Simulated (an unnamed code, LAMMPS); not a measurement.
# A ladder of settings on glassy 79P2O5-21K2O (mol %) (117 atoms), part 3 of 3

Aim: see how far forces, energy, pressure and gap of glassy 79P2O5-21K2O (mol %) (117 atoms) move when the settings change, and what each change costs. A setting counts as converged where the r.m.s. difference of forces stays under 1 % of the r.m.s. force.

unnamed code; Kohn-Sham DFT, PBE, PAW (set soft_2), plane waves.

The cell: 30 P, 8 K and 79 O. The quench rate of 10 K/ps is many orders above laboratory rates. The network of bonds at the start is that of the classical potential that made the cell. Only the Γ point is sampled, in a cell whose shortest periodic width is 12 Å.

So far, gap on the k-mesh (eV): step 10 (what the reference run shows) 1.68. Also density (g/cm³): step 10 2.53.

### Step 11. Local order

Bonds and neighbours are counted at the geometry of the runs.

Density 2.53 g/cm³, 14.08 Å³ an atom.

g(r), total and by pair (bins of 0.2 Å):

| r (Å) | total | O-O | O-P | O-K | P-P | P-K | K-K |
| --- | --- | --- | --- | --- | --- | --- | --- |
| 1.40 | 1.36 | 0.00 | 3.94 | 0.00 | 0.00 | 0.00 | 0.00 |
| 1.60 | 3.50 | 0.00 | 10.12 | 0.00 | 0.00 | 0.00 | 0.00 |
| 1.80 | 0.10 | 0.00 | 0.27 | 0.00 | 0.00 | 0.00 | 0.00 |
| 2.00 | 0.00 | 0.00 | 0.00 | 0.00 | 0.00 | 0.00 | 0.00 |
| 2.20 | 0.07 | 0.16 | 0.00 | 0.00 | 0.00 | 0.00 | 0.00 |
| 2.40 | 1.74 | 3.80 | 0.00 | 0.00 | 0.00 | 0.00 | 0.00 |
| 2.60 | 1.24 | 2.38 | 0.00 | 1.66 | 0.00 | 0.00 | 0.00 |
| 2.80 | 0.61 | 0.62 | 0.24 | 2.66 | 0.00 | 0.00 | 0.00 |
| 3.00 | 0.80 | 0.80 | 0.28 | 0.70 | 3.89 | 0.00 | 4.71 |
| 3.20 | 0.72 | 0.66 | 0.41 | 0.81 | 2.79 | 0.53 | 0.00 |
| 3.40 | 0.75 | 0.78 | 0.86 | 0.62 | 0.00 | 0.95 | 1.80 |
| 3.60 | 1.05 | 0.84 | 1.44 | 0.87 | 0.11 | 1.48 | 6.15 |
| 3.80 | 1.42 | 0.87 | 2.36 | 0.79 | 0.50 | 2.66 | 0.00 |
| 4.00 | 1.18 | 0.73 | 1.94 | 0.71 | 0.55 | 1.53 | 2.66 |
| 4.20 | 0.96 | 0.92 | 1.10 | 0.60 | 0.90 | 0.77 | 3.39 |
| 4.40 | 1.02 | 1.00 | 1.08 | 0.80 | 1.04 | 1.27 | 1.02 |
| 4.60 | 1.03 | 1.09 | 0.84 | 1.23 | 1.36 | 1.02 | 0.00 |
| 4.80 | 1.25 | 1.64 | 0.68 | 0.91 | 2.40 | 0.48 | 1.76 |
| 5.00 | 1.06 | 1.23 | 0.67 | 1.66 | 1.46 | 0.32 | 1.60 |
| 5.20 | 0.96 | 1.05 | 0.79 | 0.96 | 1.25 | 0.81 | 2.25 |
| 5.40 | 0.96 | 1.00 | 0.96 | 0.78 | 1.10 | 0.75 | 0.69 |
| 5.60 | 0.96 | 0.99 | 1.02 | 0.86 | 0.74 | 0.78 | 0.00 |
| 5.80 | 0.94 | 0.86 | 1.11 | 0.86 | 0.57 | 1.30 | 0.00 |

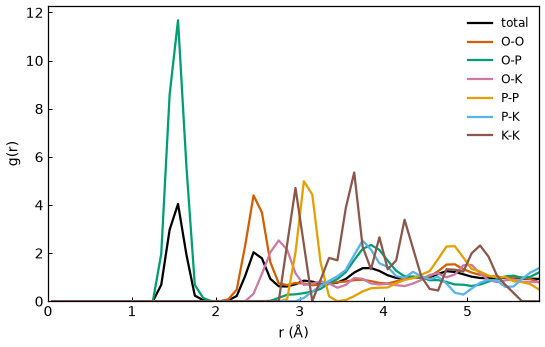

Pair distribution functions, lightly smoothed.

Bonds by pair of elements; cutoffs follow the first minimum of g(r), held within bounds set by covalent radii, and pairs that aren't listed don't count as bonded:

| pair A-B | cutoff (Å) | bonds | mean length (Å) | spread (Å) | shortest (Å) | B about A | A about B |
| --- | --- | --- | --- | --- | --- | --- | --- |
| O-P | 2.08 | 123 | 1.55 | 0.053 | 1.47 | 1.56 | 4.1 |
| O-K | 3.18 | 40 | 2.80 | 0.155 | 2.56 | 0.506 | 5 |

How many atoms have how many bonded neighbours:

| element | mean | 1 | 2 | 3 | 4 | 5 | 7 |
| --- | --- | --- | --- | --- | --- | --- | --- |
| K | 5 | 0 | 0 | 1 | 0 | 6 | 1 |
| O | 2.06 | 11 | 57 | 7 | 3 | 1 | 0 |
| P | 4.1 | 0 | 0 | 0 | 27 | 3 | 0 |

Oxygen atoms by the number of network formers (Si, P, Ge, B, Al, As, Ga) bound to them:

| network formers bound to O | O atoms | per cent |
| --- | --- | --- |
| 0 | 0 | 0 |
| 1 | 35 | 44.3 |
| 2 | 44 | 55.7 |

Network units: each former by its oxygen neighbours and how many of them bridge to another former:

| former | O neighbours | bridging O | atoms |
| --- | --- | --- | --- |
| P | 4 | 2 | 9 |
| P | 4 | 3 | 15 |
| P | 4 | 4 | 3 |
| P | 5 | 4 | 2 |
| P | 5 | 5 | 1 |

Rings of the network by King's shortest-path rule, up to 12 atoms, one path for each pair of neighbours; H, halogens, alkali and alkaline-earth atoms are left out, and the last column divides by all other atoms, bonded or not:

| ring size (atoms) | rings | per network atom |
| --- | --- | --- |
| 10 | 4 | 0.037 |
| 12 | 3 | 0.028 |

First main peaks of g(r), for some of the pairs, lie near 2.5 Å (O-O), 1.5 Å (O-P), 2.7 Å (O-K), 3.1 Å (P-P) and 3.8 Å (P-K). By these cutoffs 75 % of K atoms have 5, 72 % of O atoms have 2 and 90 % of P atoms have 4 bonded neighbours. 56 % of the oxygens bridge two formers (P) and 44 % are non-bridging. The commonest P unit has 4 oxygens, 3 of them shared with other formers (15 of 30 atoms). Rings of 10 atoms are the most common (57 % of those counted); sizes run from 10 to 12, where the search stops.

Local excerpt of 13 atoms (numbers count through the whole input) about K35, which has 3 bonded neighbours where the commonest count for K is 5; x, y, z are measured from there.

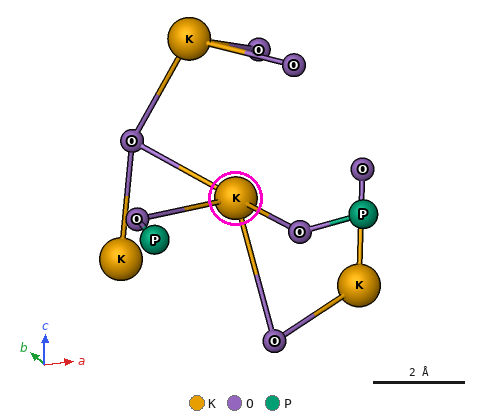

The atoms of the table, within 3.8 Å (arrows a, b, c point along x, y, z); some may hide others; the central atom is ringed.

| atom | x | y | z | distance (Å) | bonds | intrinsic-atomic-orbital charge (e) | Fx | Fy | Fz (eV/Å) |
| --- | --- | --- | --- | --- | --- | --- | --- | --- | --- |
| K35 | 0.00 | 0.00 | 0.00 | 0.00 | 3 | 0.85 | 0.22 | -0.42 | 0.17 |
| O44 | 0.50 | -2.63 | 0.04 | 2.68 | 2 | -1.06 | -0.75 | 1.04 | 0.48 |
| O68 | -1.68 | 2.08 | 0.80 | 2.79 | 5 | -1.10 | 0.32 | -2.09 | -1.18 |
| O117 | -2.71 | -0.98 | 0.08 | 2.88 | 3 | -1.06 | 0.32 | 1.43 | -0.91 |
| O108 | 0.61 | -1.08 | -3.03 | 3.27 | 2 | -0.98 | 0.09 | -0.31 | -0.23 |
| O113 | 3.23 | 0.63 | 0.17 | 3.29 | 2 | -1.03 | -0.32 | 0.10 | -0.29 |
| K33 | -1.86 | 2.04 | -1.92 | 3.36 | 5 | 0.83 | 0.40 | 0.99 | -0.12 |
| O96 | 0.90 | -0.92 | 3.32 | 3.56 | 3 | -1.01 | -0.15 | -0.22 | 0.18 |
| K37 | 2.90 | -0.22 | -2.22 | 3.66 | 5 | 0.82 | 0.20 | -0.07 | 0.04 |
| K36 | -0.74 | 1.24 | 3.37 | 3.67 | 5 | 0.84 | 0.55 | 1.16 | -0.14 |
| O87 | 1.39 | 2.45 | 2.53 | 3.78 | 2 | -1.04 | -0.33 | -0.29 | -0.18 |
| P17 | -2.87 | -2.47 | 0.11 | 3.79 | 4 | 2.16 | -0.18 | 1.09 | 4.54 |
| P13 | 1.71 | -3.33 | 0.57 | 3.79 | 4 | 2.14 | -1.03 | -0.31 | -4.80 |

The column of bonds counts only the pairs O-P within 2.08 Å, O-K within 3.18 Å; other neighbours, such as metal atoms beside each other in a compound, aren't counted, and periodic images can show an atom twice.

### Step 12. Summary of results

```
free energy per atom                             : -682.2226 eV/atom
pressure                                         : 3.485 GPa
r.m.s. force component                           : 1.443 eV/Å
gap (highest filled to lowest empty level) : 1.684 eV
wall time of the 6 DFT runs                      : 5.3 min
```

In words: Tightening the reference moves its forces by 0.001 % with the preset high at the same cutoff, within the tolerance. No finished run tests a higher cutoff or a denser k-mesh on its own, so convergence there is open. Of the other numerical variants, scf.eigensolver.kind = "davidson", scf.mixing.algorithm = "msr1" and scf.mixing.beta = 0.3 (9.0e-4 %) stays within 1 % of the reference. Among the changes of functional, dispersion, potentials or spin set against this reference, functional LDA moves the forces most, by 230 meV/Å r.m.s. (16 %).

Between filled and empty levels lie 1.68 eV (at Γ alone); a semilocal functional tends to put such gaps too low. In a disordered cell it changes from sample to sample, and tail or defect levels can set it. Counting bonds as in the table, 75 % of K atoms have 5, 72 % of O atoms have 2 and 90 % of P atoms have 4 bonded neighbours. 56 % of the oxygens bridge two formers (P) and 44 % are non-bridging.

What to keep in mind: The geometry was minimised with a classical potential after classical dynamics and isn't relaxed at this level: its force components are 1.4 eV/Å r.m.s. The pressure of 3.5 GPa belongs to a cell and atoms that aren't relaxed at this level.

Wall times in the study that this comes from, which may hold more runs than are used here (K8P30O79, 117 atoms), on shared hosts:

| program | run | level | k-mesh | cutoff | hardware | runs | wall time |
| --- | --- | --- | --- | --- | --- | --- | --- |
| unnamed code | SCF and DOS | PBE | 1×1×1 | 420 eV | 4 threads of Arm Neoverse V1 | 3 | 49 to 84 s each |
| unnamed code | SCF and DOS | LDA | 1×1×1 | 420 eV | 4 threads of Arm Neoverse V1 | 1 | 44 s |
| unnamed code | SCF and DOS | PBE+D3(BJ) | 1×1×1 | 420 eV | 4 threads of Arm Neoverse V1 | 1 | 44 s |
| unnamed code | SCF and DOS | PBEsol | 1×1×1 | 420 eV | 4 threads of Arm Neoverse V1 | 1 | 46 s |

[Logs are printed without paths, hosts, clocks, repeated set-up lines and the standing remarks that a program may print on its own settings, such as how far it seeks lower states.]

[Hosts, paths, dates, database ids (printed as entryN), source tags and the programs' standing remarks are cut or masked in the printed files.]
